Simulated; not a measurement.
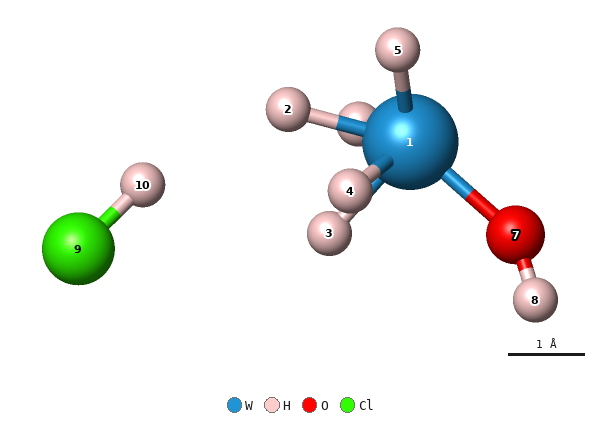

The structure as given in the input (ball-and-stick view, seen at a tilt; atoms are numbered from 1 in the order of the input). Sticks mark near contacts. Bond lengths as drawn: Cl–H 1.27 Å, H–O 0.94 Å, H–W 1.64 to 1.71 Å and O–W 1.88 Å.

## Run report: WH7ClO, nudged elastic band (part 1 of 2)

- system: WH7ClO
- method: RHF/def2-SVP

The run did not end well. One setting was made poor on purpose. It belongs to a series of runs on one base structure; here: band between the two ends.

**The input**
```yaml
crystal:
  periodic: [false, false, false]
  atoms:
    - { symbol: W, position_ang: [-0.396598, -0.367992, -0.444687] }
    - { symbol: H, position_ang: [-0.055129, -0.021413, 1.172042] }
    - { symbol: H, position_ang: [1.144121, 0.112124, -0.135553] }
    - { symbol: H, position_ang: [-0.060424, 1.204493, -0.108149] }
    - { symbol: H, position_ang: [-1.780189, 0.305581, 0.30557] }
    - { symbol: H, position_ang: [0.388578, -1.701829, 0.289783] }
    - { symbol: O, position_ang: [-0.144847, -0.071457, -2.28416] }
    - { symbol: H, position_ang: [0.30106, 0.418441, -2.957751] }
    - { symbol: Cl, position_ang: [2.24989, 2.181688, 2.618501] }
    - { symbol: H, position_ang: [1.362437, 1.317365, 2.321404] }
basis:
  gaussian: { orbitals: def2-SVP }
hamiltonian:
  xc: hf
neb:
  order_check: false
  images: 2
  f_tol: 0.03
  max_iterations: 60
  climbing: true
  final_atoms:
    - { symbol: W, position_ang: [0.32005955, 0.31196146, -0.45649391] }
    - { symbol: H, position_ang: [0.02092898, 0.00340134, 2.99350436] }
    - { symbol: H, position_ang: [1.49693379, -0.57242231, 0.31371967] }
    - { symbol: H, position_ang: [-0.5643204, 1.48635356, 0.33095833] }
    - { symbol: H, position_ang: [-1.28569032, -0.04182253, -0.12611306] }
    - { symbol: H, position_ang: [-0.07133281, -1.2397879, 0.0404817] }
    - { symbol: O, position_ang: [0.39625816, 0.19946495, -2.27652597] }
    - { symbol: H, position_ang: [0.20389407, 0.69903656, -3.05811771] }
    - { symbol: Cl, position_ang: [1.95032246, 1.99505979, 0.07950304] }
    - { symbol: H, position_ang: [0.54184552, 0.53575606, 2.93608355] }
  initial_path:
    images:
      - { positions_ang: [[-0.396598, -0.367992, -0.444687], [-0.055129, -0.021413, 1.172042], [1.144121, 0.112124, -0.135553], [-0.060424, 1.204493, -0.108149], [-1.780189, 0.305581, 0.30557], [0.388578, -1.701829, 0.289783], [-0.144847, -0.071457, -2.28416], [0.30106, 0.418441, -2.957751], [2.24989, 2.181688, 2.618501], [1.362437, 1.317365, 2.321404]] }
      - { positions_ang: [[-0.13176763, -0.12369227, -0.145339], [-0.00658726, -0.00056873, 1.77350302], [1.52842503, 0.04062308, -0.051755], [-0.02403819, 1.54711071, -0.03943687], [-1.7395843, 0.09655538, 0.11420733], [0.13428626, -1.71494592, 0.10576154], [-0.05849474, -0.03196736, -2.0517666], [0.43814946, 0.65966209, -2.50681425], [1.92889926, 1.96141581, 1.42471804], [0.93961111, 0.94280822, 2.15392179]] }
      - { positions_ang: [[0.10711822, 0.10295888, -0.14927464], [0.0187654, 0.00770272, 2.38065714], [1.64602929, -0.18755902, 0.09800256], [-0.19200366, 1.64106423, 0.10693224], [-1.5747514, -0.0192458, -0.02968702], [-0.01901735, -1.56093222, 0.0226611], [0.12187365, 0.05833995, -2.04922192], [0.40576082, 0.75319395, -2.54026982], [1.82904341, 1.8992064, 0.57838539], [0.66608062, 0.68227191, 2.35881497]] }
      - { positions_ang: [[0.32005955, 0.31196146, -0.45649391], [0.02092898, 0.00340134, 2.99350436], [1.49693379, -0.57242231, 0.31371967], [-0.5643204, 1.48635356, 0.33095833], [-1.28569032, -0.04182253, -0.12611306], [-0.07133281, -1.2397879, 0.0404817], [0.39625816, 0.19946495, -2.27652597], [0.20389407, 0.69903656, -3.05811771], [1.95032246, 1.99505979, 0.07950304], [0.54184552, 0.53575606, 2.93608355]] }
```

Launched with:
```bash
dft run input.yaml --threads 1 --pin off --max-ram 2048MiB --backend cpu --events-out ev --progress --plain --runs-dir out
```

**What the program printed**
```
Engine: dft, x86_64-unknown-linux-gnu
Functional definition: HF
  exchange = exact_x
  correlation = 0
1048 factors; integrals over basis functions are off by at most 3.5e-4 eV
mean field evaluation 1: about -16445.7557 eV, gradient 3.7e1 eV
mean field evaluation 2: about -16445.9280 eV, gradient 3.7e1 eV
mean field evaluation 4: about -16448.8575 eV, gradient 4.4e0 eV
mean field evaluation 8: about -16448.9253 eV, gradient 4.1e-1 eV
mean field -16448.92626197 eV, -604.4868906447 hartree, gradient 2.0e-5 eV, S^2 0.000000; 0 other end points of the search recorded, 0 dependent functions left out
the calculation of the forces begins
reference -16448.92626197 eV, -604.4868906447 hartree; 23, 23 occupied and 76, 76 virtual orbitals, 1048 factors
1045 factors; integrals over basis functions are off by at most 7.7e-4 eV
mean field evaluation 16: about -16447.4200 eV, gradient 3.6e1 eV
mean field -16450.49512066 eV, -604.5445451382 hartree, gradient 1.9e-5 eV, S^2 0.000000; 0 other end points of the search recorded, 0 dependent functions left out
[... from here on the field's lines of each further geometry are left out, up to the last ...]
NEB iter   1: max|band force component| = 9.170e0 eV/Å  barrier→ = 4.8956 eV  barrier← = 6.4644 eV  Δτ_max = 0.1429 Å  (264 SCF iters)
NEB iter   2: max|band force component| = 1.803e0 eV/Å  barrier→ = 3.0663 eV  barrier← = 4.6351 eV  Δτ_max = 0.2000 Å  (94 SCF iters)
NEB iter   3: max|band force component| = 1.942e0 eV/Å  barrier→ = 1.5346 eV  barrier← = 3.1034 eV  Δτ_max = 0.0998 Å  (88 SCF iters)
NEB iter   4: max|band force component| = 1.717e0 eV/Å  barrier→ = 1.0738 eV  barrier← = 2.6426 eV  Δτ_max = 0.1027 Å  (81 SCF iters)
NEB iter   5: max|band force component| = 1.192e0 eV/Å  barrier→ = 0.6533 eV  barrier← = 2.2222 eV  Δτ_max = 0.2000 Å  (85 SCF iters)
NEB iter   6: max|band force component| = 7.099e-1 eV/Å  barrier→ = 0.3941 eV  barrier← = 1.9630 eV  Δτ_max = 0.2000 Å  (96 SCF iters)
NEB iter   7: max|band force component| = 6.346e-1 eV/Å  barrier→ = 0.2522 eV  barrier← = 1.8210 eV  Δτ_max = 0.1959 Å  (84 SCF iters)
NEB iter   8: max|band force component| = 6.739e-1 eV/Å  barrier→ = 0.1218 eV  barrier← = 1.6907 eV  Δτ_max = 0.0997 Å  (79 SCF iters)
NEB iter   9: max|band force component| = 3.515e-1 eV/Å  barrier→ = 0.0775 eV  barrier← = 1.6464 eV  CI = image 1  Δτ_max = 0.0998 Å  (84 SCF iters)
NEB iter  10: max|band force component| = 2.220e-1 eV/Å  barrier→ = 0.0586 eV  barrier← = 1.6274 eV  CI = image 1  Δτ_max = 0.1679 Å  (82 SCF iters)
NEB iter  11: max|band force component| = 1.865e0 eV/Å  barrier→ = 0.1437 eV  barrier← = 1.7125 eV  CI = image 2  Δτ_max = 0.0857 Å  (78 SCF iters)
NEB iter  12: max|band force component| = 1.631e0 eV/Å  barrier→ = 0.1524 eV  barrier← = 1.7213 eV  CI = image 2  Δτ_max = 0.1722 Å  (83 SCF iters)
NEB iter  13: max|band force component| = 1.783e0 eV/Å  barrier→ = 0.3462 eV  barrier← = 1.9151 eV  CI = image 2  Δτ_max = 0.2000 Å  (87 SCF iters)
NEB iter  14: max|band force component| = 1.945e0 eV/Å  barrier→ = 0.8748 eV  barrier← = 2.4436 eV  CI = image 2  Δτ_max = 0.2000 Å  (91 SCF iters)
NEB iter  15: max|band force component| = 4.079e0 eV/Å  barrier→ = 1.5125 eV  barrier← = 3.0813 eV  CI = image 2  Δτ_max = 0.1002 Å  (89 SCF iters)
NEB iter  16: max|band force component| = 4.073e0 eV/Å  barrier→ = 1.4103 eV  barrier← = 2.9792 eV  CI = image 2  Δτ_max = 0.1970 Å  (87 SCF iters)
NEB iter  17: max|band force component| = 2.433e0 eV/Å  barrier→ = 0.7586 eV  barrier← = 2.3275 eV  CI = image 2  Δτ_max = 0.1961 Å  (87 SCF iters)
NEB iter  18: max|band force component| = 1.309e0 eV/Å  barrier→ = 0.3139 eV  barrier← = 1.8828 eV  CI = image 2  Δτ_max = 0.1971 Å  (90 SCF iters)
NEB iter  19: max|band force component| = 1.060e0 eV/Å  barrier→ = 0.2437 eV  barrier← = 1.8125 eV  CI = image 2  Δτ_max = 0.1947 Å  (88 SCF iters)
NEB iter  20: max|band force component| = 1.040e0 eV/Å  barrier→ = 0.2508 eV  barrier← = 1.8196 eV  CI = image 2  Δτ_max = 0.1818 Å  (88 SCF iters)
NEB iter  21: max|band force component| = 1.156e0 eV/Å  barrier→ = 0.5212 eV  barrier← = 2.0901 eV  CI = image 2  Δτ_max = 0.1970 Å  (92 SCF iters)
NEB iter  22: max|band force component| = 1.569e0 eV/Å  barrier→ = 0.5455 eV  barrier← = 2.1143 eV  CI = image 2  Δτ_max = 0.0995 Å  (91 SCF iters)
NEB iter  23: max|band force component| = 1.603e0 eV/Å  barrier→ = 0.5122 eV  barrier← = 2.0811 eV  CI = image 2  Δτ_max = 0.1966 Å  (93 SCF iters)
NEB iter  24: max|band force component| = 1.385e0 eV/Å  barrier→ = 0.2878 eV  barrier← = 1.8567 eV  CI = image 2  Δτ_max = 0.1951 Å  (92 SCF iters)
NEB iter  25: max|band force component| = 1.398e0 eV/Å  barrier→ = 0.2923 eV  barrier← = 1.8612 eV  CI = image 2  Δτ_max = 0.2000 Å  (92 SCF iters)
NEB iter  26: max|band force component| = 9.908e-1 eV/Å  barrier→ = 0.0619 eV  barrier← = 1.6307 eV  CI = image 2  Δτ_max = 0.1987 Å  (88 SCF iters)
NEB iter  27: max|band force component| = 8.515e-1 eV/Å  barrier→ = 0.4322 eV  barrier← = 2.0011 eV  CI = image 2  Δτ_max = 0.1005 Å  (89 SCF iters)
NEB iter  28: max|band force component| = 9.277e-1 eV/Å  barrier→ = 0.3816 eV  barrier← = 1.9505 eV  CI = image 2  Δτ_max = 0.2000 Å  (93 SCF iters)
NEB iter  29: max|band force component| = 8.487e-1 eV/Å  barrier→ = 0.3426 eV  barrier← = 1.9115 eV  CI = image 2  Δτ_max = 0.1989 Å  (93 SCF iters)
NEB iter  30: max|band force component| = 7.326e-1 eV/Å  barrier→ = 0.3731 eV  barrier← = 1.9419 eV  CI = image 2  Δτ_max = 0.2000 Å  (92 SCF iters)
NEB iter  31: max|band force component| = 5.851e-1 eV/Å  barrier→ = 0.3527 eV  barrier← = 1.9215 eV  CI = image 2  Δτ_max = 0.1369 Å  (91 SCF iters)
NEB iter  32: max|band force component| = 7.554e-1 eV/Å  barrier→ = 0.4103 eV  barrier← = 1.9791 eV  CI = image 2  Δτ_max = 0.0679 Å  (92 SCF iters)
NEB iter  33: max|band force component| = 8.738e-1 eV/Å  barrier→ = 0.4119 eV  barrier← = 1.9808 eV  CI = image 2  Δτ_max = 0.0345 Å  (81 SCF iters)
NEB iter  34: max|band force component| = 8.267e-1 eV/Å  barrier→ = 0.3927 eV  barrier← = 1.9616 eV  CI = image 2  Δτ_max = 0.0348 Å  (82 SCF iters)
NEB iter  35: max|band force component| = 6.805e-1 eV/Å  barrier→ = 0.3627 eV  barrier← = 1.9315 eV  CI = image 2  Δτ_max = 0.0691 Å  (94 SCF iters)
NEB iter  36: max|band force component| = 5.535e-1 eV/Å  barrier→ = 0.3232 eV  barrier← = 1.8920 eV  CI = image 2  Δτ_max = 0.1396 Å  (92 SCF iters)
NEB iter  37: max|band force component| = 3.011e-1 eV/Å  barrier→ = 0.2363 eV  barrier← = 1.8052 eV  CI = image 2  Δτ_max = 0.1404 Å  (89 SCF iters)
NEB iter  38: max|band force component| = 3.080e-1 eV/Å  barrier→ = 0.1679 eV  barrier← = 1.7368 eV  CI = image 2  Δτ_max = 0.1326 Å  (92 SCF iters)
NEB iter  39: max|band force component| = 6.811e-1 eV/Å  barrier→ = 0.1585 eV  barrier← = 1.7273 eV  CI = image 2  Δτ_max = 0.0691 Å  (88 SCF iters)
NEB iter  40: max|band force component| = 6.909e-1 eV/Å  barrier→ = 0.1667 eV  barrier← = 1.7356 eV  CI = image 2  Δτ_max = 0.1192 Å  (92 SCF iters)
NEB iter  41: max|band force component| = 4.272e-1 eV/Å  barrier→ = 0.1306 eV  barrier← = 1.6995 eV  CI = image 2  Δτ_max = 0.1411 Å  (89 SCF iters)
NEB iter  42: max|band force component| = 3.872e-1 eV/Å  barrier→ = 0.0978 eV  barrier← = 1.6667 eV  CI = image 2  Δτ_max = 0.1405 Å  (89 SCF iters)
NEB iter  43: max|band force component| = 2.189e-1 eV/Å  barrier→ = 0.0672 eV  barrier← = 1.6361 eV  CI = image 2  Δτ_max = 0.2000 Å  (90 SCF iters)
NEB iter  44: max|band force component| = 5.024e0 eV/Å  barrier→ = 0.0195 eV  barrier← = 1.5883 eV  CI = image 1  Δτ_max = 0.2000 Å  (88 SCF iters)
NEB iter  45: max|band force component| = 1.203e0 eV/Å  barrier→ = 0.2527 eV  barrier← = 1.8215 eV  CI = image 2  Δτ_max = 0.1966 Å  (94 SCF iters)
NEB iter  46: max|band force component| = 1.356e0 eV/Å  barrier→ = 0.1660 eV  barrier← = 1.7348 eV  CI = image 2  Δτ_max = 0.1962 Å  (90 SCF iters)
NEB iter  47: max|band force component| = 1.731e0 eV/Å  barrier→ = 0.0309 eV  barrier← = 1.5998 eV  CI = image 2  Δτ_max = 0.2000 Å  (91 SCF iters)
NEB iter  48: max|band force component| = 5.843e0 eV/Å  barrier→ = 0.0148 eV  barrier← = 1.5837 eV  CI = image 1  Δτ_max = 0.1976 Å  (89 SCF iters)
NEB iter  49: max|band force component| = 2.317e0 eV/Å  barrier→ = 0.3935 eV  barrier← = 1.9623 eV  CI = image 2  Δτ_max = 0.1984 Å  (79 SCF iters)
NEB iter  50: max|band force component| = 2.128e0 eV/Å  barrier→ = 0.3113 eV  barrier← = 1.8802 eV  CI = image 2  Δτ_max = 0.1985 Å  (89 SCF iters)
NEB iter  51: max|band force component| = 2.208e0 eV/Å  barrier→ = 0.1333 eV  barrier← = 1.7021 eV  CI = image 2  Δτ_max = 0.2000 Å  (87 SCF iters)
NEB iter  52: max|band force component| = 6.032e0 eV/Å  barrier→ = 0.0678 eV  barrier← = 1.6367 eV  CI = image 1  Δτ_max = 0.2000 Å  (87 SCF iters)
NEB iter  53: max|band force component| = 1.930e0 eV/Å  barrier→ = 0.2072 eV  barrier← = 1.7760 eV  CI = image 2  Δτ_max = 0.1996 Å  (85 SCF iters)
NEB iter  54: max|band force component| = 1.985e0 eV/Å  barrier→ = 0.1007 eV  barrier← = 1.6695 eV  CI = image 2  Δτ_max = 0.2000 Å  (84 SCF iters)
NEB iter  55: max|band force component| = 5.260e0 eV/Å  barrier→ = 0.0175 eV  barrier← = 1.5864 eV  CI = image 1  Δτ_max = 0.2000 Å  (90 SCF iters)
NEB iter  56: max|band force component| = 1.659e0 eV/Å  barrier→ = 0.2147 eV  barrier← = 1.7836 eV  CI = image 2  Δτ_max = 0.1954 Å  (88 SCF iters)
NEB iter  57: max|band force component| = 1.639e0 eV/Å  barrier→ = 0.1410 eV  barrier← = 1.7098 eV  CI = image 2  Δτ_max = 0.1999 Å  (86 SCF iters)
NEB iter  58: max|band force component| = 1.599e0 eV/Å  barrier→ = 0.4351 eV  barrier← = 2.0040 eV  CI = image 2  Δτ_max = 0.2000 Å  (88 SCF iters)
```

Time and hardware: the run behind this (10 atoms in its input) lasted 3.6 min of wall time on one thread of Intel Xeon Platinum 8488C (Sapphire Rapids), with a peak memory of 0.21 GiB. The host was shared, so the time is rough. The program was a development build.
